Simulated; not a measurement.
**C₆H₁₄MoO₄ (MoO2(OiPr)2): density, localisation and related maps**

The calculation's input:

```
crystal:
  periodic: [false, false, false]
  atoms:
    - {symbol: Mo, position_ang: [0.393555, 0.015654, 0.200578]}
    - {symbol: O, position_ang: [0.745119, -0.517318, 1.784043]}
    - {symbol: O, position_ang: [1.847664, 0.620724, -0.458563]}
    - {symbol: O, position_ang: [-0.900418, 1.365292, 0.235688]}
    - {symbol: C, position_ang: [-0.914940, 2.801932, 0.305725]}
    - {symbol: C, position_ang: [-0.346615, 3.390889, -0.981268]}
    - {symbol: C, position_ang: [-0.182245, 3.268260, 1.561453]}
    - {symbol: H, position_ang: [-1.992732, 3.068306, 0.391085]}
    - {symbol: H, position_ang: [0.718700, 3.105825, -1.102208]}
    - {symbol: H, position_ang: [-0.410623, 4.497515, -0.962088]}
    - {symbol: H, position_ang: [-0.910740, 3.026332, -1.862300]}
    - {symbol: H, position_ang: [-0.603342, 2.785288, 2.464853]}
    - {symbol: H, position_ang: [0.897153, 3.015969, 1.497775]}
    - {symbol: H, position_ang: [-0.271291, 4.366791, 1.679441]}
    - {symbol: O, position_ang: [-0.247057, -1.411027, -0.824719]}
    - {symbol: C, position_ang: [-0.108772, -2.842784, -0.830360]}
    - {symbol: C, position_ang: [-0.784994, -3.435162, 0.401723]}
    - {symbol: C, position_ang: [1.364988, -3.221915, -0.954554]}
    - {symbol: H, position_ang: [-0.649873, -3.173823, -1.745511]}
    - {symbol: H, position_ang: [-0.281187, -3.087377, 1.326928]}
    - {symbol: H, position_ang: [-0.737390, -4.542455, 0.374888]}
    - {symbol: H, position_ang: [-1.850478, -3.135079, 0.447029]}
    - {symbol: H, position_ang: [1.822420, -2.738156, -1.839683]}
    - {symbol: H, position_ang: [1.925467, -2.904097, -0.050313]}
    - {symbol: H, position_ang: [1.477592, -4.319595, -1.059661]}
basis:
  gaussian: {orbitals: def2-TZVP, initial_orbitals: start.molden}
hamiltonian: {xc: pbe0, dispersion: d4}
scf: {omitted_lower_state_checks: [starts]}
output: {forces: true, orbitals: {seedname: orbitals}}
```

Launched as:

```sh
dft run in.yaml --threads 4 --pin off --events-out ev --progress --plain --max-ram 6963MiB
```

Geometry: PBE-D4/def2-SVP; core potentials replace the inner electrons of Mo; not at a stationary point (largest force 1.4 eV/Å).

The calculation used RKS PBE0-D4/def2-TZVP.

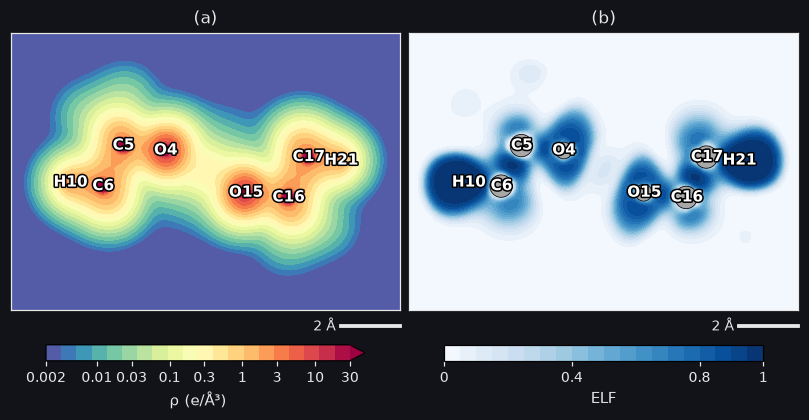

Figure 1. (a) electron density; (b) ELF on the plane of atoms C5, C6 and H10. Grey discs cover the atomic cores in the ELF map.

What do the fields say about this system?

Answer.
- The section cuts through O, C and H sites.
- C–O (1.44 Å): ρ at the midpoint is about 1.9 e/Å³, with its minimum of 1.6 e/Å³ about 0.5 Å from C; the ELF peaks at about 0.85 between the atoms, as expected for a shared but strongly polarised pair.
- C–C (1.53 Å): ρ at the midpoint is about 1.7 e/Å³; the ELF peaks at about 0.95 between the atoms: a covalent bond.
- C–H (1.11 Å): ρ is about 1.9 e/Å³ halfway; the ELF climbs to about 1 towards the hydrogen, as it does in any bond to H (an ordinary covalent bond to hydrogen).

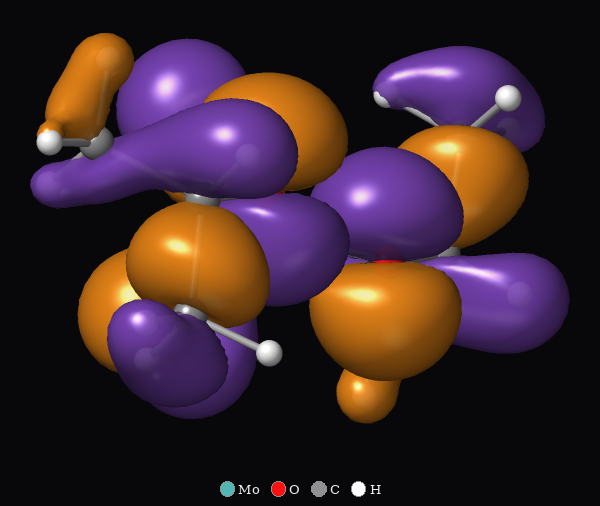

Figure 2. The HOMO−1 at ±0.06 Å⁻³ᐟ² (orange and purple are the two phases), seen at an oblique angle.

What is the character of this orbital?

Answer. It lies mainly on O4 (about 20 %), O15 (about 20 %), O2 (about 10 %) and O3 (about 10 %). Its energy is −8.51 eV.

The PBE0-D4/def2-TZVP single point behind this (25 atoms in its input) needed 27 s on 4 threads of Arm Neoverse V2. The host was shared, and the program was a development build.
